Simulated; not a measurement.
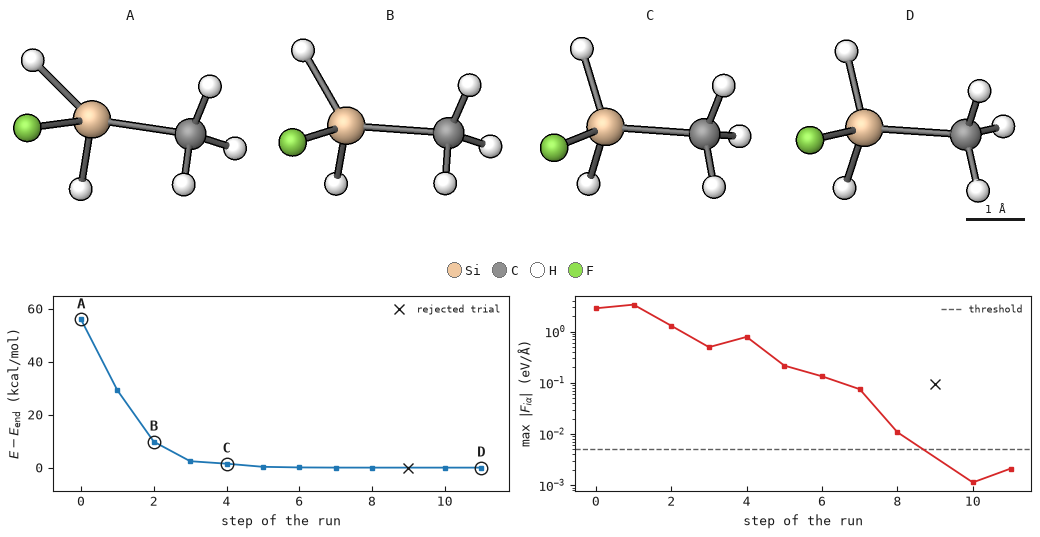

Frames of a relaxation of CH$_{5}$FSi (started from a transition state, displaced along its imaginary mode), marked on the history of the run. The picture is a ball-and-stick view, seen from a free direction.

Theory: RKS PBE0-D4/def2-TZVP.

Input
```yaml
crystal:
  periodic: [false, false, false]
  atoms:
    - {symbol: Si, position_ang: [-0.844910, 0.143548, -0.228663]}
    - {symbol: C, position_ang: [0.808948, -0.636629, 0.213065]}
    - {symbol: H, position_ang: [-1.311214, 0.798223, -1.487462]}
    - {symbol: F, position_ang: [-0.531909, 1.835443, -0.589221]}
    - {symbol: H, position_ang: [-1.600117, 0.107395, 1.081225]}
    - {symbol: H, position_ang: [1.464438, -0.758734, -0.645710]}
    - {symbol: H, position_ang: [0.754383, -1.584542, 0.757991]}
    - {symbol: H, position_ang: [1.260481, 0.095495, 0.898775]}
basis:
  gaussian: {orbitals: def2-TZVP}
hamiltonian: {xc: pbe0, dispersion: d4}
relax: {f_tol: 0.005, max_steps: 200}
```

Command:
```bash
dft run in.yaml --threads 2 --pin off --events-out ev --progress --plain --max-ram 4352MiB
```

**What happens along the run?**

After 10 accepted moves (11 points after the start) the energy has fallen by 55.9 kcal/mol. The largest force component goes from 2.8 to 0.0021 eV/Å. The line search rejected the trial step at point 9 of the run, counted from 0. The atom that moves furthest after the best rigid fit is H3 (0.87 Å). By element the largest moves are H 0.87 Å, Si 0.32 Å, F 0.28 Å, C 0.11 Å. Some distances before and after: Si1–F4 1.758 → 1.604 Å, Si1–C2 1.881 → 1.853 Å, Si1–H5 1.512 → 1.485 Å, Si1–H3 1.494 → 1.485 Å. Bond angles that change, for instance: H3–Si1–F4 57.4° → 107.3°, C2–Si1–H3 130.9° → 111.5°, H3–Si1–H5 125.8° → 109.7°. Cost: 25 s on 2 threads of Arm Neoverse V1, on a shared host. From step 0 to 2: H3 moves most (0.38 Å), energy −46.1 kcal/mol. From step 2 to 4: H3 moves most (0.39 Å), energy −8.31 kcal/mol. From step 4 to 11: H atoms move most (0.20 Å), energy −1.49 kcal/mol.

```csv
step,"E − E(0), kcal/mol","largest force component, eV/Å",note
0,0.00,2.8382,
1,-26.76,3.3442,
2,-46.13,1.2946,
3,-53.50,0.4948,
4,-54.44,0.7855,
5,-55.62,0.2159,
6,-55.86,0.1335,
7,-55.92,0.0748,
8,-55.93,0.0108,
9,-55.92,0.0950,rejected
10,-55.93,0.0011,
11,-55.93,0.0021,
```
